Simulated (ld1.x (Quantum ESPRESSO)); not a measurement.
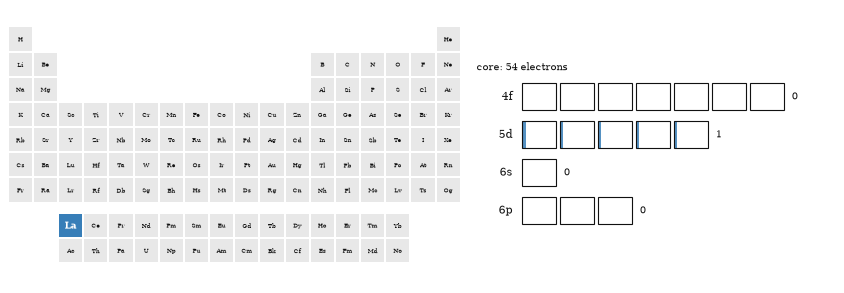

Left, the place of lanthanum in the periodic table; right, the valence shells of the reference configuration: a box for each of the 2l + 1 orbitals, shaded by the share of the shell that is filled, with the electron count at the right.

# Pseudopotential generation: La (part 1 of 2)

Lanthanum (La, Z = 57), core [Xe], reference valence 4f0 5d1 6s0 6p0 (an ion of charge +2), valence charge 3. Computed at this level: TM potential, BP86, fully relativistic, made with ld1.x (Quantum ESPRESSO) 7.5.

### The input
```
 &input
   title='La', zed=57., rel=2, dft='BP', iswitch=3,
   config='[Xe] 4f0 5d1 6s0 6p0', rel_dist='average',
   nld=7, rlderiv=3.25, eminld=-3.0, emaxld=5.0, deld=0.02
 /
 &inputp
   pseudotype=2, tm=.true., lloc=2,
   nlcc=.false.,
   file_pseudopw='La.UPF', file_wfcaegen='ae.wfc', file_wfcncgen='nc.wfc', file_beta='beta', file_chi='chi'
 /
4
6S  1  0   0.00   0.00  3.00  3.00  0.0
6P  2  1   0.00   0.00  1.70  1.70  0.0
4F  4  3   0.00   0.00  0.85  0.85  0.0
5D  3  2   1.00   0.00  2.30  2.30  0.0
 &test
   configts(1)='4f0 5d1 6s0 6p0'
 /
```

### Input of the test run
```
 &input
   title='La', zed=57., rel=2, dft='BP', iswitch=2,
   config='[Xe] 4f0 5d1 6s0 6p0', rel_dist='average'
 /
 &test
   file_pseudo='La.UPF', nconf=8,
   configts(1)='4f0 5d1 6s0 6p0',
   configts(2)='4f0 5d1 6s2 6p0',
   configts(3)='4f0 5d1 6s1 6p0',
   configts(4)='4f0 5d1 6s1.5 6p0',
   configts(5)='4f0 5d1 6s0 6p2',
   configts(6)='4f0 5d0 6s2 6p0',
   configts(7)='4f0 5d0 6s2 6p1',
   configts(8)='4f1 5d0 6s1 6p0'
 /
```

Launched with:
```bash
ld1.x < La.in > La.out
```

### Output
```
     Program LD1 v.7.5
     --------------------------- All-electron run ----------------------------

     La
     dirac relativistic calculation

     atomic number is 57.00
     dft =BP   lsd =0 sic =0 latt =0  beta=0.20 tr2=1.0E-14
     Exchange-correlation= BP
                           (   1   1   1   1   0   0   0)
     mesh =1253 r(mesh) = 100.17801 a.u. xmin = -7.00 dx = 0.01250
     1 Ry =  13.60569312 eV, c = 137.03599908

     n l j   nl                  e(Ry)          e(Ha)          e(eV)
     Spin orbit split results
     1 0 0.5 1S 1( 2.00)     -2847.2646     -1423.6323    -38739.0088
     2 0 0.5 2S 1( 2.00)      -453.8540      -226.9270     -6174.9987
     2 1 0.5 2P 1( 2.00)      -428.0815      -214.0407     -5824.3454
     2 1 1.5 2P 1( 4.00)      -397.7037      -198.8518     -5411.0340
     3 0 0.5 3S 1( 2.00)       -97.8204       -48.9102     -1330.9140
     3 1 0.5 3P 1( 2.00)       -86.9559       -43.4780     -1183.0956
     3 1 1.5 3P 1( 4.00)       -81.0361       -40.5181     -1102.5524
     4 0 0.5 4S 1( 2.00)       -20.5024       -10.2512      -278.9492
     4 1 0.5 4P 1( 2.00)       -16.5053        -8.2527      -224.5666
     4 1 1.5 4P 1( 4.00)       -15.2451        -7.6226      -207.4207
     3 2 1.5 3D 1( 4.00)       -62.0069       -31.0035      -843.6472
     3 2 2.5 3D 1( 6.00)       -60.7407       -30.3703      -826.4192
     5 0 0.5 5S 1( 2.00)        -3.7910        -1.8955       -51.5788
     5 1 0.5 5P 1( 2.00)        -2.7018        -1.3509       -36.7592
     5 1 1.5 5P 1( 4.00)        -2.5145        -1.2572       -34.2110
     4 2 1.5 4D 1( 4.00)        -8.6940        -4.3470      -118.2885
     4 2 2.5 4D 1( 6.00)        -8.4753        -4.2377      -115.3125
     4 3 2.5 4F 1( 0.00)        -1.2667        -0.6333       -17.2340
     4 3 3.5 4F 1( 0.00)        -1.2461        -0.6230       -16.9536
     5 2 1.5 5D 1( 0.40)        -1.0948        -0.5474       -14.8956
     5 2 2.5 5D 1( 0.60)        -1.0767        -0.5384       -14.6495
     6 0 0.5 6S 1( 0.00)        -0.9865        -0.4932       -13.4219
     6 1 0.5 6P 1( 0.00)        -0.7362        -0.3681       -10.0160
     6 1 1.5 6P 1( 0.00)        -0.7065        -0.3533        -9.6129
     Averaged results
     1 0     1S 1( 2.00)     -2847.2646     -1423.6323    -38739.0088
     2 0     2S 1( 2.00)      -453.8540      -226.9270     -6174.9987
     2 1     2P 1( 6.00)      -407.8296      -203.9148     -5548.8044
     3 0     3S 1( 2.00)       -97.8204       -48.9102     -1330.9140
     3 1     3P 1( 6.00)       -83.0094       -41.5047     -1129.4002
     4 0     4S 1( 2.00)       -20.5024       -10.2512      -278.9492
     4 1     4P 1( 6.00)       -15.6652        -7.8326      -213.1360
     3 2     3D 1(10.00)       -61.2472       -30.6236      -833.3104
     5 0     5S 1( 2.00)        -3.7910        -1.8955       -51.5788
     5 1     5P 1( 6.00)        -2.5769        -1.2884       -35.0604
     4 2     4D 1(10.00)        -8.5628        -4.2814      -116.5029
     4 3     4F 1( 0.00)        -1.2549        -0.6275       -17.0738
     5 2     5D 1( 1.00)        -1.0840        -0.5420       -14.7479
     6 0     6S 1( 0.00)        -0.9865        -0.4932       -13.4219
     6 1     6P 1( 0.00)        -0.7164        -0.3582        -9.7473

     final scf error:  3.4E-15 reached in  27 iterations

     Etot =  -16996.484690 Ry,   -8498.242345 Ha, -231248.954865 eV

     Ekin =   18190.447913 Ry,    9095.223957 Ha,  247493.652080 eV
     Encl =  -41297.942034 Ry,  -20648.971017 Ha, -561887.125931 eV
     Eh   =    6520.933358 Ry,    3260.466679 Ha,   88721.818145 eV
     Exc  =    -409.923927 Ry,    -204.961964 Ha,   -5577.299159 eV

     normalization and overlap integrals

     s(1S/1S) =  1.000000  <r> =   0.0251  <r2> =    0.0009  r(max) =   0.0161
     s(2S/2S) =  1.000000  <r> =   0.1070  <r2> =    0.0136  r(max) =   0.0914
     s(2P/2P) =  1.000000  <r> =   0.0899  <r2> =    0.0100  r(max) =   0.0694
     s(2P/2P) =  1.000000  <r> =   0.0960  <r2> =    0.0112  r(max) =   0.0748
     s(3S/3S) =  1.000000  <r> =   0.2848  <r2> =    0.0928  r(max) =   0.2610
     s(3P/3P) =  1.000000  <r> =   0.2747  <r2> =    0.0877  r(max) =   0.2483
     s(3P/3P) =  1.000000  <r> =   0.2867  <r2> =    0.0953  r(max) =   0.2578
     s(4S/4S) =  1.000000  <r> =   0.6541  <r2> =    0.4828  r(max) =   0.6108
     s(4P/4P) =  1.000000  <r> =   0.6745  <r2> =    0.5175  r(max) =   0.6184
     s(4P/4P) =  1.000000  <r> =   0.7015  <r2> =    0.5595  r(max) =   0.6421
     s(3D/3D) =  1.000000  <r> =   0.2577  <r2> =    0.0785  r(max) =   0.2085
     s(3D/3D) =  1.000000  <r> =   0.2615  <r2> =    0.0806  r(max) =   0.2111
     s(5S/5S) =  1.000000  <r> =   1.5536  <r2> =    2.7085  r(max) =   1.4112
     s(5P/5P) =  1.000000  <r> =   1.7374  <r2> =    3.4089  r(max) =   1.5403
     s(5P/5P) =  1.000000  <r> =   1.8132  <r2> =    3.7120  r(max) =   1.5991
     s(4D/4D) =  1.000000  <r> =   0.7620  <r2> =    0.6735  r(max) =   0.6666
     s(4D/4D) =  1.000000  <r> =   0.7716  <r2> =    0.6905  r(max) =   0.6750
     s(4F/4F) =  1.000000  <r> =   1.1458  <r2> =    1.7171  r(max) =   0.7367
     s(4F/4F) =  1.000000  <r> =   1.1567  <r2> =    1.7517  r(max) =   0.7460
     s(5D/5D) =  1.000000  <r> =   2.5502  <r2> =    7.4874  r(max) =   2.1318
     s(5D/5D) =  1.000000  <r> =   2.5841  <r2> =    7.6861  r(max) =   2.1586
     s(6S/6S) =  1.000000  <r> =   3.7131  <r2> =   15.3987  r(max) =   3.3853
     s(6P/6P) =  1.000000  <r> =   4.3887  <r2> =   21.5854  r(max) =   3.9827
     s(6P/6P) =  1.000000  <r> =   4.5523  <r2> =   23.2135  r(max) =   4.1348

     ------------------------ End of All-electron run ------------------------

     --------------------- Generating NC pseudopotential ---------------------

      Generating local pot.: lloc=2, j= 1.50, matching radius rcloc =   2.3000

      Generating local pot.: lloc=2, j= 2.50, matching radius rcloc =   2.3000

     Fully relativistic calculation: |psi|^2

     Wfc 6S LC norm =  0.99995844 SC norm =  0.00003927 missing  0.00000229

     Wfc 6P LC norm =  0.99996922 SC norm =  0.00003044 missing  0.00000035

     Wfc 6P LC norm =  0.99997107 SC norm =  0.00002545 missing  0.00000349

     Wfc 4F LC norm =  0.99968848 SC norm =  0.00031152 missing  0.00000000

     Wfc 4F LC norm =  0.99969281 SC norm =  0.00030699 missing  0.00000020

      Wfc   6S  rcut= 3.025  Using Troullier-Martins method

      Wfc   6P  rcut= 1.702  Using Troullier-Martins method

      Wfc   6P  rcut= 1.702  Using Troullier-Martins method

      Wfc   4F  rcut= 0.845  Using Troullier-Martins method

      Wfc   4F  rcut= 0.845  Using Troullier-Martins method

     ------------------- End of pseudopotential generation -------------------

     --------------------------- All-electron run ----------------------------

     La
     dirac relativistic calculation

     atomic number is 57.00
     dft =BP   lsd =0 sic =0 latt =0  beta=0.20 tr2=1.0E-14
     Exchange-correlation= BP
                           (   1   1   1   1   0   0   0)
     mesh =1253 r(mesh) = 100.17801 a.u. xmin = -7.00 dx = 0.01250
     1 Ry =  13.60569312 eV, c = 137.03599908

     n l j   nl                  e(Ry)          e(Ha)          e(eV)
     Spin orbit split results
     1 0 0.5 1S 1( 2.00)     -2847.2646     -1423.6323    -38739.0088
     2 0 0.5 2S 1( 2.00)      -453.8540      -226.9270     -6174.9987
     2 1 0.5 2P 1( 2.00)      -428.0815      -214.0407     -5824.3454
     2 1 1.5 2P 1( 4.00)      -397.7037      -198.8518     -5411.0340
     3 0 0.5 3S 1( 2.00)       -97.8204       -48.9102     -1330.9140
     3 1 0.5 3P 1( 2.00)       -86.9559       -43.4780     -1183.0956
     3 1 1.5 3P 1( 4.00)       -81.0361       -40.5181     -1102.5524
     4 0 0.5 4S 1( 2.00)       -20.5024       -10.2512      -278.9492
     4 1 0.5 4P 1( 2.00)       -16.5053        -8.2527      -224.5666
     4 1 1.5 4P 1( 4.00)       -15.2451        -7.6226      -207.4207
     3 2 1.5 3D 1( 4.00)       -62.0069       -31.0035      -843.6472
     3 2 2.5 3D 1( 6.00)       -60.7407       -30.3703      -826.4192
     5 0 0.5 5S 1( 2.00)        -3.7910        -1.8955       -51.5788
     5 1 0.5 5P 1( 2.00)        -2.7018        -1.3509       -36.7592
     5 1 1.5 5P 1( 4.00)        -2.5145        -1.2572       -34.2110
     4 2 1.5 4D 1( 4.00)        -8.6940        -4.3470      -118.2885
     4 2 2.5 4D 1( 6.00)        -8.4753        -4.2377      -115.3125
     4 3 2.5 4F 1( 0.00)        -1.2667        -0.6333       -17.2340
     4 3 3.5 4F 1( 0.00)        -1.2461        -0.6230       -16.9536
     5 2 1.5 5D 1( 0.40)        -1.0948        -0.5474       -14.8956
     5 2 2.5 5D 1( 0.60)        -1.0767        -0.5384       -14.6495
     6 0 0.5 6S 1( 0.00)        -0.9865        -0.4932       -13.4219
     6 1 0.5 6P 1( 0.00)        -0.7362        -0.3681       -10.0160
     6 1 1.5 6P 1( 0.00)        -0.7065        -0.3533        -9.6129
     Averaged results
     1 0     1S 1( 2.00)     -2847.2646     -1423.6323    -38739.0088
     2 0     2S 1( 2.00)      -453.8540      -226.9270     -6174.9987
     2 1     2P 1( 6.00)      -407.8296      -203.9148     -5548.8044
     3 0     3S 1( 2.00)       -97.8204       -48.9102     -1330.9140
     3 1     3P 1( 6.00)       -83.0094       -41.5047     -1129.4002
     4 0     4S 1( 2.00)       -20.5024       -10.2512      -278.9492
     4 1     4P 1( 6.00)       -15.6652        -7.8326      -213.1360
     3 2     3D 1(10.00)       -61.2472       -30.6236      -833.3104
     5 0     5S 1( 2.00)        -3.7910        -1.8955       -51.5788
     5 1     5P 1( 6.00)        -2.5769        -1.2884       -35.0604
     4 2     4D 1(10.00)        -8.5628        -4.2814      -116.5029
     4 3     4F 1( 0.00)        -1.2549        -0.6275       -17.0738
     5 2     5D 1( 1.00)        -1.0840        -0.5420       -14.7479
     6 0     6S 1( 0.00)        -0.9865        -0.4932       -13.4219
     6 1     6P 1( 0.00)        -0.7164        -0.3582        -9.7473

     final scf error:  3.4E-15 reached in  27 iterations

     Etot =  -16996.484690 Ry,   -8498.242345 Ha, -231248.954865 eV

     Ekin =   18190.447913 Ry,    9095.223957 Ha,  247493.652080 eV
     Encl =  -41297.942034 Ry,  -20648.971017 Ha, -561887.125931 eV
     Eh   =    6520.933358 Ry,    3260.466679 Ha,   88721.818145 eV
     Exc  =    -409.923927 Ry,    -204.961964 Ha,   -5577.299159 eV

     normalization and overlap integrals

     s(1S/1S) =  1.000000  <r> =   0.0251  <r2> =    0.0009  r(max) =   0.0161
     s(2S/2S) =  1.000000  <r> =   0.1070  <r2> =    0.0136  r(max) =   0.0914
     s(2P/2P) =  1.000000  <r> =   0.0899  <r2> =    0.0100  r(max) =   0.0694
     s(2P/2P) =  1.000000  <r> =   0.0960  <r2> =    0.0112  r(max) =   0.0748
     s(3S/3S) =  1.000000  <r> =   0.2848  <r2> =    0.0928  r(max) =   0.2610
     s(3P/3P) =  1.000000  <r> =   0.2747  <r2> =    0.0877  r(max) =   0.2483
     s(3P/3P) =  1.000000  <r> =   0.2867  <r2> =    0.0953  r(max) =   0.2578
     s(4S/4S) =  1.000000  <r> =   0.6541  <r2> =    0.4828  r(max) =   0.6108
     s(4P/4P) =  1.000000  <r> =   0.6745  <r2> =    0.5175  r(max) =   0.6184
     s(4P/4P) =  1.000000  <r> =   0.7015  <r2> =    0.5595  r(max) =   0.6421
     s(3D/3D) =  1.000000  <r> =   0.2577  <r2> =    0.0785  r(max) =   0.2085
     s(3D/3D) =  1.000000  <r> =   0.2615  <r2> =    0.0806  r(max) =   0.2111
     s(5S/5S) =  1.000000  <r> =   1.5536  <r2> =    2.7085  r(max) =   1.4112
     s(5P/5P) =  1.000000  <r> =   1.7374  <r2> =    3.4089  r(max) =   1.5403
     s(5P/5P) =  1.000000  <r> =   1.8132  <r2> =    3.7120  r(max) =   1.5991
     s(4D/4D) =  1.000000  <r> =   0.7620  <r2> =    0.6735  r(max) =   0.6666
     s(4D/4D) =  1.000000  <r> =   0.7716  <r2> =    0.6905  r(max) =   0.6750
     s(4F/4F) =  1.000000  <r> =   1.1458  <r2> =    1.7171  r(max) =   0.7367
     s(4F/4F) =  1.000000  <r> =   1.1567  <r2> =    1.7517  r(max) =   0.7460
     s(5D/5D) =  1.000000  <r> =   2.5502  <r2> =    7.4874  r(max) =   2.1318
     s(5D/5D) =  1.000000  <r> =   2.5841  <r2> =    7.6861  r(max) =   2.1586
     s(6S/6S) =  1.000000  <r> =   3.7131  <r2> =   15.3987  r(max) =   3.3853
     s(6P/6P) =  1.000000  <r> =   4.3887  <r2> =   21.5854  r(max) =   3.9827
     s(6P/6P) =  1.000000  <r> =   4.5523  <r2> =   23.2135  r(max) =   4.1348

     ------------------------ End of All-electron run ------------------------

     Computing logarithmic derivative in   3.24047

       Warning: n=2, l=1 expected 0 nodes, found 1
       Setting wfc to zero for this iteration
       (This warning will only be printed once per wavefunction)

     Computing logarithmic derivative in   3.24047
     Computing the partial wave expansion
     R is outside the sphere for l=    0 j= 0.50
     R is outside the sphere for l=    1 j= 0.50
     R is outside the sphere for l=    1 j= 1.50
       no projector for channel:   2
       no projector for channel:   2
     R is outside the sphere for l=    3 j= 2.50
     R is outside the sphere for l=    3 j= 3.50

     ---------------------- Testing the pseudopotential ----------------------

     La
     dirac relativistic calculation

     atomic number is 57.00   valence charge is  3.00
     dft =BP   lsd =0 sic =0 latt =0  beta=0.20 tr2=1.0E-14
     mesh =1253 r(mesh) = 100.17801 xmin = -7.00 dx = 0.01250

     n l  j  nl             e AE (Ry)       e PS (Ry)    De AE-PS (Ry)
     4 3 2.5 4F   1( 0.00)       -1.26668       -1.26566       -0.00102
     4 3 3.5 4F   1( 0.00)       -1.24607       -1.24595       -0.00012
     3 2 1.5 5D   1( 0.40)       -1.09480       -1.08384       -0.01097  !
     3 2 2.5 5D   1( 0.60)       -1.07672       -1.08384        0.00712  !
     1 0 0.5 6S   1( 0.00)       -0.98649       -0.98649        0.00000
     2 1 0.5 6P   1( 0.00)       -0.73617       -0.73617        0.00000
     2 1 1.5 6P   1( 0.00)       -0.70654       -0.70654        0.00000

     eps = 7.9E-15  iter =  5

     Etot =  -16996.484690 Ry,   -8498.242345 Ha, -231248.954865 eV
     Etotps =    -1.346307 Ry,      -0.673154 Ha,     -18.317446 eV

     Ekin =       1.778181 Ry,       0.889090 Ha,      24.193380 eV
     Encl =      -3.137814 Ry,      -1.568907 Ha,     -42.692139 eV
     Ehrt =       0.349978 Ry,       0.174989 Ha,       4.761697 eV
     Ecxc =      -0.336652 Ry,      -0.168326 Ha,      -4.580385 eV

     ---------------------- End of pseudopotential test ----------------------
```

### Output of the test run (extracts)
```
     ---------------------- Testing the pseudopotential ----------------------

     La
     dirac relativistic calculation

     atomic number is 57.00   valence charge is  3.00
     dft =BP   lsd =0 sic =0 latt =0  beta=0.20 tr2=1.0E-14
     mesh =1253 r(mesh) = 100.17801 xmin = -7.00 dx = 0.01250

     n l  j  nl             e AE (Ry)       e PS (Ry)    De AE-PS (Ry)
     4 3 2.5 4F   1( 0.00)       -1.26668       -1.26566       -0.00102
     4 3 3.5 4F   1( 0.00)       -1.24607       -1.24595       -0.00012
     3 2 1.5 5D   1( 0.40)       -1.09480       -1.08384       -0.01097  !
     3 2 2.5 5D   1( 0.60)       -1.07672       -1.08384        0.00712  !
     1 0 0.5 6S   1( 0.00)       -0.98649       -0.98649        0.00000
     2 1 0.5 6P   1( 0.00)       -0.73617       -0.73617        0.00000
     2 1 1.5 6P   1( 0.00)       -0.70654       -0.70654        0.00000

     eps = 8.2E-15  iter =  5

     Etot =  -16996.484690 Ry,   -8498.242345 Ha, -231248.954866 eV
     Etotps =    -1.346307 Ry,      -0.673154 Ha,     -18.317446 eV

     Ekin =       1.778181 Ry,       0.889090 Ha,      24.193380 eV
     Encl =      -3.137814 Ry,      -1.568907 Ha,     -42.692139 eV
     Ehrt =       0.349978 Ry,       0.174989 Ha,       4.761697 eV
     Ecxc =      -0.336652 Ry,      -0.168326 Ha,      -4.580385 eV

     ---------------------- End of pseudopotential test ----------------------

     ---------------------- Testing the pseudopotential ----------------------

     La
     dirac relativistic calculation

     atomic number is 57.00   valence charge is  3.00
     dft =BP   lsd =0 sic =0 latt =0  beta=0.20 tr2=1.0E-14
     mesh =1253 r(mesh) = 100.17801 xmin = -7.00 dx = 0.01250

     n l  j  nl             e AE (Ry)       e PS (Ry)    De AE-PS (Ry)
     4 3 2.5 4F   1( 0.00)       -0.33901       -0.44071        0.10170  !
     4 3 3.5 4F   1( 0.00)       -0.31874       -0.41436        0.09562  !
     3 2 1.5 5D   1( 0.40)       -0.24356       -0.23061       -0.01294  !
     3 2 2.5 5D   1( 0.60)       -0.22982       -0.23061        0.00079
     1 0 0.5 6S   1( 2.00)       -0.28003       -0.28677        0.00675  !
     2 1 0.5 6P   1( 0.00)       -0.11465       -0.11465        0.00000
     2 1 1.5 6P   1( 0.00)       -0.10137       -0.10137        0.00000

     eps = 9.0E-10  iter =201

     Etot =  -16997.745277 Ry,   -8498.872639 Ha, -231266.106027 eV
     Etotps =    -2.620419 Ry,      -1.310209 Ha,     -35.652611 eV
     dEtot_ae =      -1.260587 Ry
     dEtot_ps =      -1.274111 Ry,   Delta E=       0.013524 Ry

     Ekin =       1.714016 Ry,       0.857008 Ha,      23.320373 eV
     Encl =      -6.043785 Ry,      -3.021892 Ha,     -82.229882 eV
     Ehrt =       2.067698 Ry,       1.033849 Ha,      28.132471 eV
     Ecxc =      -0.902585 Ry,      -0.451292 Ha,     -12.280292 eV
     Epseu=       0.544237 Ry,       0.272118 Ha,       7.404719 eV

     ---------------------- End of pseudopotential test ----------------------

     ---------------------- Testing the pseudopotential ----------------------

     La
     dirac relativistic calculation

     atomic number is 57.00   valence charge is  3.00
     dft =BP   lsd =0 sic =0 latt =0  beta=0.20 tr2=1.0E-14
     mesh =1253 r(mesh) = 100.17801 xmin = -7.00 dx = 0.01250

     n l  j  nl             e AE (Ry)       e PS (Ry)    De AE-PS (Ry)
     4 3 2.5 4F   1( 0.00)       -0.76955       -0.85812        0.08857  !
     4 3 3.5 4F   1( 0.00)       -0.74915       -0.83706        0.08791  !
     3 2 1.5 5D   1( 0.40)       -0.64515       -0.63695       -0.00821  !
     3 2 2.5 5D   1( 0.60)       -0.62954       -0.63695        0.00741  !
     1 0 0.5 6S   1( 1.00)       -0.62777       -0.63571        0.00794  !
     2 1 0.5 6P   1( 0.00)       -0.42164       -0.42164        0.00000
     2 1 1.5 6P   1( 0.00)       -0.40044       -0.40044        0.00000

     eps = 1.2E-10  iter =201

     Etot =  -16997.294542 Ry,   -8498.647271 Ha, -231259.973466 eV
     Etotps =    -2.162028 Ry,      -1.081014 Ha,     -29.415892 eV
     dEtot_ae =      -0.809852 Ry
     dEtot_ps =      -0.815721 Ry,   Delta E=       0.005869 Ry

     Ekin =       1.759154 Ry,       0.879577 Ha,      23.934513 eV
     Encl =      -4.711438 Ry,      -2.355719 Ha,     -64.102383 eV
     Ehrt =       1.056583 Ry,       0.528291 Ha,      14.375543 eV
     Ecxc =      -0.612080 Ry,      -0.306040 Ha,      -8.327768 eV
     Epseu=       0.345753 Ry,       0.172876 Ha,       4.704203 eV

     ---------------------- End of pseudopotential test ----------------------
```

(Continued in part 2.) Outcome of the run: generated, with a ghost state; no spin-orbit splitting in 5d; the pseudo-atom misses its reference levels by up to 0.15 eV (5d); ld1.x warns of wrong node counts.

Cost: the run behind this took 7.2 s of wall time on one thread (processor not recorded).
